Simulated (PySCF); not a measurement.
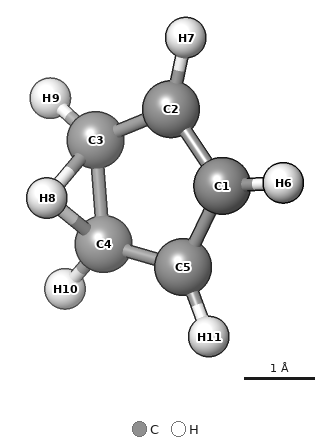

*The starting structure (ball-and-stick view, seen at a tilt; atoms are numbered from 1 in the order of the input).*

**Run report: C$_{5}$H$_{6}$, saddle-point search**

The run: saddle-point search of C$_{5}$H$_{6}$. Method and program: B3LYP-D3(BJ)/def2-SVP saddle search from the GFN2-xTB point and Hessian, gas phase (PySCF 2.14.0).

### The input
```
{"job": {"xc": "B3LYP", "basis": "def2-SVP", "kind": "refine"}, "charge": 0, "multiplicity": 1}
C     -0.517905     1.164461     0.082313
C     -0.876790     0.077776     0.866337
C     -0.144634    -1.038416     0.454759
C      0.708304    -0.578474    -0.685353
C      0.418325     0.776162    -0.864827
H     -0.907179     2.160481     0.192905
H     -1.589118     0.087430     1.670479
H      1.110438    -0.777337     0.517142
H     -0.314953    -2.062994     0.733017
H      1.249450    -1.219392    -1.358084
H      0.864061     1.410302    -1.608687
```

The first line tells a small driver script what to run in PySCF; the rest is the geometry in Å.

Hardware: 1 CPU thread, shared host.

Command:
```bash
OMP_NUM_THREADS=1 python <driver script> task.json out
```

### What the program printed
```
step      E/eV     max force
  0     -5277.19498   0.6933
  1     -5277.26937   0.2472
  2     -5277.27243   0.0226
  3     -5277.27254   0.0041
```

### Trajectory as extended XYZ (Å, eV, eV/Å), 4 frames, from step=0 to step=3
```
11
Properties=species:S:1:pos:R:3:forces:R:3 step=0 energy=-5277.19498
C    -0.5179    1.1645    0.0823   -0.3120   0.2330  -0.1380
C    -0.8768    0.0778    0.8663   -0.1210  -0.0160   0.3580
C    -0.1446   -1.0384    0.4548   -0.1310  -0.1130  -0.5840
C     0.7083   -0.5785   -0.6854   -0.5150  -0.3200  -0.0720
C     0.4183    0.7762   -0.8648    0.2760   0.1960  -0.1700
H    -0.9072    2.1605    0.1929   -0.1700   0.5700   0.1020
H    -1.5891    0.0874    1.6705   -0.3180  -0.0060   0.4840
H     1.1104   -0.7773    0.5171    0.5400   0.0650   0.4300
H    -0.3150   -2.0630    0.7330    0.1020  -0.5350   0.1310
H     1.2495   -1.2194   -1.3581    0.3370  -0.4080  -0.1830
H     0.8641    1.4103   -1.6087    0.3120   0.3330  -0.3570
11
Properties=species:S:1:pos:R:3:forces:R:3 step=1 energy=-5277.26937
C    -0.5439    1.1723    0.0660    0.0110   0.1390   0.0640
C    -0.8945    0.0785    0.8710   -0.1530  -0.0230   0.0520
C    -0.1690   -1.0467    0.4279    0.1650  -0.1430   0.1160
C     0.6793   -0.5893   -0.7061    0.2090  -0.1190   0.0570
C     0.4160    0.7851   -0.8806    0.0000   0.0590  -0.1520
H    -0.9098    2.1925    0.2039    0.0120  -0.0420  -0.0080
H    -1.5871    0.0880    1.7131    0.0310   0.0050  -0.0290
H     1.1237   -0.7629    0.5329   -0.1820  -0.0250  -0.1460
H    -0.2823   -2.0912    0.7275   -0.0180   0.0950  -0.0220
H     1.2659   -1.2562   -1.3421   -0.0590   0.0730   0.0330
H     0.9016    1.4300   -1.6135   -0.0160  -0.0210   0.0340
11
Properties=species:S:1:pos:R:3:forces:R:3 step=2 energy=-5277.27243
C    -0.5426    1.1733    0.0674   -0.0100   0.0000  -0.0080
C    -0.8981    0.0767    0.8693    0.0130   0.0010   0.0150
C    -0.1651   -1.0482    0.4319   -0.0100   0.0040  -0.0190
C     0.6846   -0.5900   -0.7041   -0.0220  -0.0030  -0.0040
C     0.4139    0.7842   -0.8843    0.0170   0.0030   0.0090
H    -0.9099    2.1921    0.2036    0.0070  -0.0080   0.0020
H    -1.5848    0.0883    1.7154    0.0050   0.0000  -0.0220
H     1.1137   -0.7619    0.5258    0.0160   0.0010   0.0130
H    -0.2825   -2.0902    0.7287   -0.0010   0.0050   0.0060
H     1.2665   -1.2548   -1.3420    0.0030   0.0070   0.0010
H     0.9043    1.4306   -1.6118   -0.0170  -0.0120   0.0080
11
Properties=species:S:1:pos:R:3:forces:R:3 step=3 energy=-5277.27254
C    -0.5421    1.1733    0.0678    0.0010   0.0030   0.0020
C    -0.8970    0.0770    0.8699    0.0010   0.0000  -0.0040
C    -0.1652   -1.0482    0.4316    0.0000   0.0000   0.0000
C     0.6843   -0.5901   -0.7041    0.0000   0.0000   0.0000
C     0.4147    0.7842   -0.8833   -0.0030  -0.0020   0.0010
H    -0.9084    2.1921    0.2047    0.0000  -0.0020  -0.0010
H    -1.5866    0.0878    1.7127   -0.0010   0.0000   0.0020
H     1.1148   -0.7628    0.5262    0.0010   0.0000   0.0010
H    -0.2833   -2.0895    0.7303    0.0010   0.0010   0.0000
H     1.2674   -1.2532   -1.3427    0.0000   0.0000   0.0010
H     0.9016    1.4295   -1.6131    0.0020   0.0010  -0.0020
```

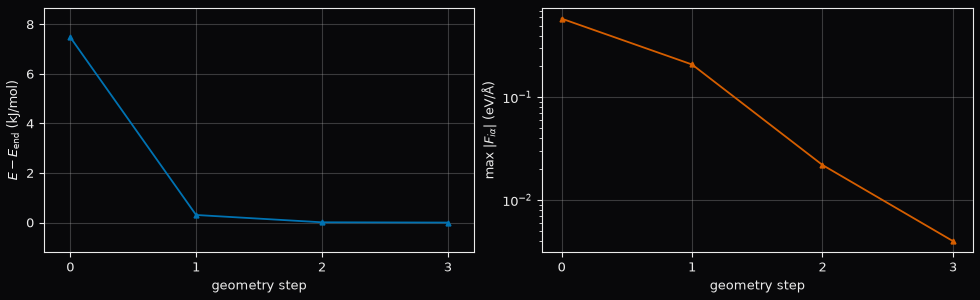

*Progress of the saddle-point search, step by step (steps are counted from 0).*

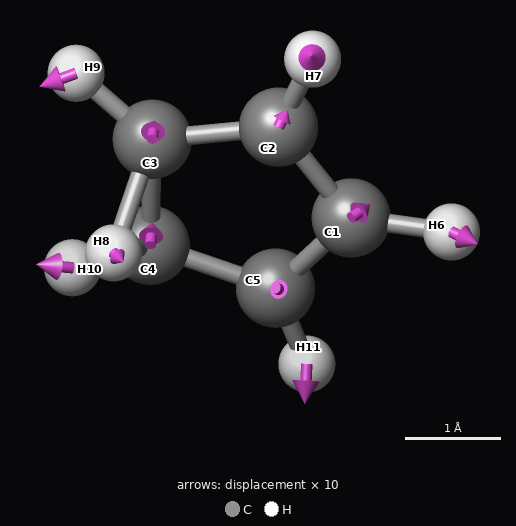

*The starting structure with the displacements as pink arrows, magnified 10 times (ball-and-stick view, seen at a tilt). The two geometries are laid on each other by the best rigid fit.*

The largest moves after the best rigid fit, 0.042 Å, are those of H7 and H11. Largest moves by element: H 0.042 Å, C 0.033 Å. Among the contacts that change: C3–H8 1.283 → 1.315 Å, C1–C2 1.387 → 1.404 Å, C1–H6 1.075 → 1.091 Å, C2–C3 1.397 → 1.412 Å. Among the angles that change: H8–C3–H9 109.6° → 107.0°, C3–H8–C4 71.3° → 69.0°. After 3 geometry steps the energy has fallen by 7.48 kJ/mol. Largest force component: 0.58 eV/Å at the start, 0.004 eV/Å at the end. (Atoms are counted from 1 in the order of the input.)

### Key numbers

- outcome: converged
- total energy: −193.936190 hartree
- wall time: 15 s
- peak memory: 0.52 GiB

Hardware used: one thread of Arm Neoverse V2. The machine was shared with other jobs.
